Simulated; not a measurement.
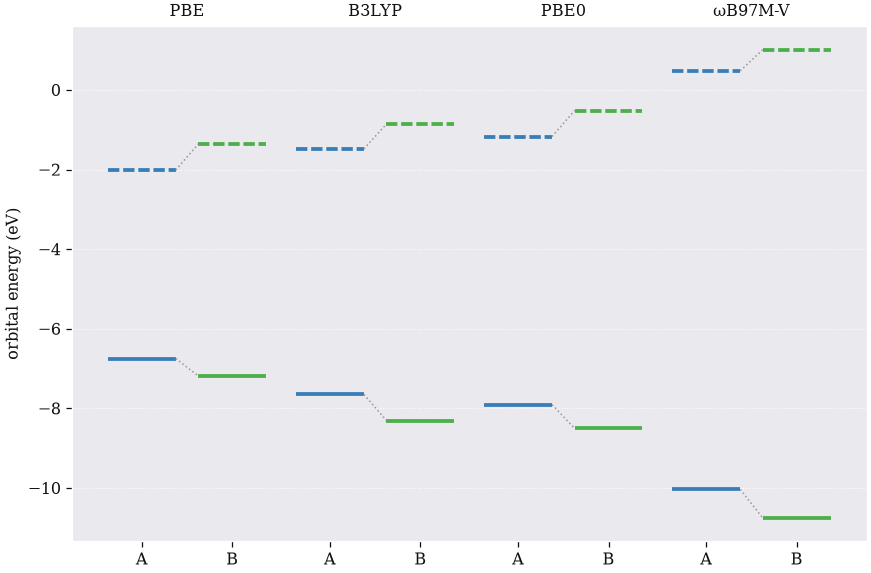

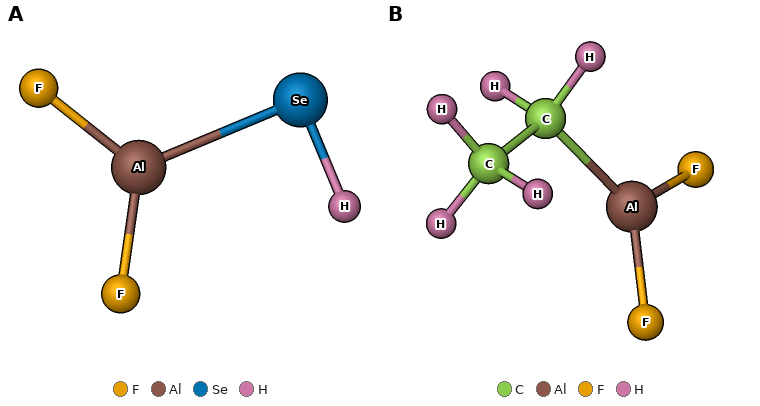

One change: A, AlHSeF₂ (SMILES [F][Al]([F])[SeH]), becomes B, C₂H₅AlF₂ (SMILES C[CH2][Al]([F])[F]). SeH on Al is replaced by C₂H₅. HOMO (solid) and LUMO (dashed) computed in def2-TZVPP at PBE0-D4/def2-TZVP geometries, both minima by their frequencies, gas phase. Empty levels above zero depend strongly on the basis.

### What does the change do to HOMO and LUMO?

PBE: the HOMO falls by 0.44 eV, the LUMO rises by 0.65 eV, and the separation goes from 4.74 to 5.83 eV. B3LYP: the HOMO falls by 0.66 eV, the LUMO rises by 0.62 eV, and the separation goes from 6.17 to 7.45 eV. PBE0: the HOMO falls by 0.60 eV, the LUMO rises by 0.65 eV, and the separation goes from 6.74 to 7.99 eV. ωB97M-V: the HOMO falls by 0.72 eV, the LUMO rises by 0.53 eV, and the separation goes from 10.52 to 11.77 eV.

### Do the functionals agree on the effect?

They agree on the direction for both levels; the HOMO shift lies between −0.72 and −0.44 eV and the LUMO shift between 0.53 and 0.65 eV, while the separations themselves differ by up to 5.9 eV between functionals.

Caveats: one conformer of each flexible molecule.
